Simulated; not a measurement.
System: Sr₃P₂, space group R-3m, 5 atoms in the cell.

```cif
data_structure
_symmetry_space_group_name_H-M 'P 1'
_symmetry_Int_Tables_number 1
_cell_length_a 5.3860
_cell_length_b 5.3860
_cell_length_c 5.3860
_cell_angle_alpha 84.628
_cell_angle_beta 84.628
_cell_angle_gamma 84.628
_cell_volume 154.31
loop_
_atom_site_label
_atom_site_type_symbol
_atom_site_fract_x
_atom_site_fract_y
_atom_site_fract_z
_atom_site_occupancy
Sr1 Sr 0.00000 0.50000 0.00000 1
Sr2 Sr 0.50000 0.00000 0.00000 1
Sr3 Sr 0.00000 0.00000 0.50000 1
P1 P 0.60981 0.60981 0.60981 1
P2 P 0.39019 0.39019 0.39019 1
```

Method: DFT PBE, scalar-relativistic, plane waves, PAW, no spin polarisation, 6×6×6 k mesh, Gaussian smearing of 0.1 eV.

Predict the main features of the band structure. The path is Γ–T–H2|H0–L–Γ–S0|S2–F–Γ.

A metal: 2 bands cross the Fermi level along this path. The last band that the electron count would fill rises to 0.26 eV above the Fermi level between H0 and L, leaving holes there, and the next band dips to 0.11 eV below it between Γ and S0, holding electrons: an overlap of 0.37 eV, small enough to call it a semimetal. At T the nearest levels lie 0.09 eV below and 0.63 eV above the Fermi level.

The structure is an invented one, so it need not be a known or stable phase.

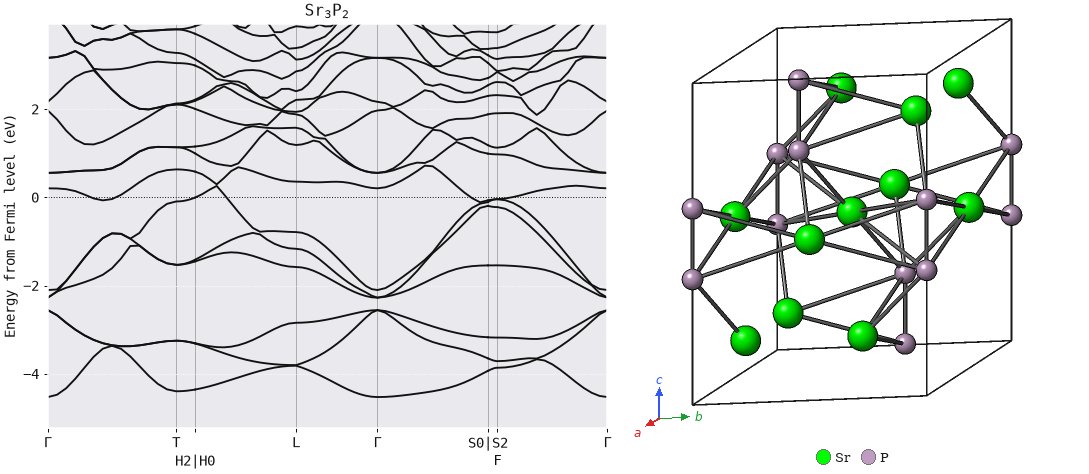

Band structure, beside the structure. Energies are counted from the Fermi level.

The PBE single point behind this (5 atoms in its input) needed 49 s of wall time on one thread of Intel Xeon 6975P-C (Granite Rapids), with a peak memory of 0.6 GiB. Launch command: `dft run input.yaml --threads 1 --pin off --max-ram 2048MiB --backend cpu --events-out ev --progress --plain --runs-dir out`. The host was shared, so the time is rough. The program was a development build.
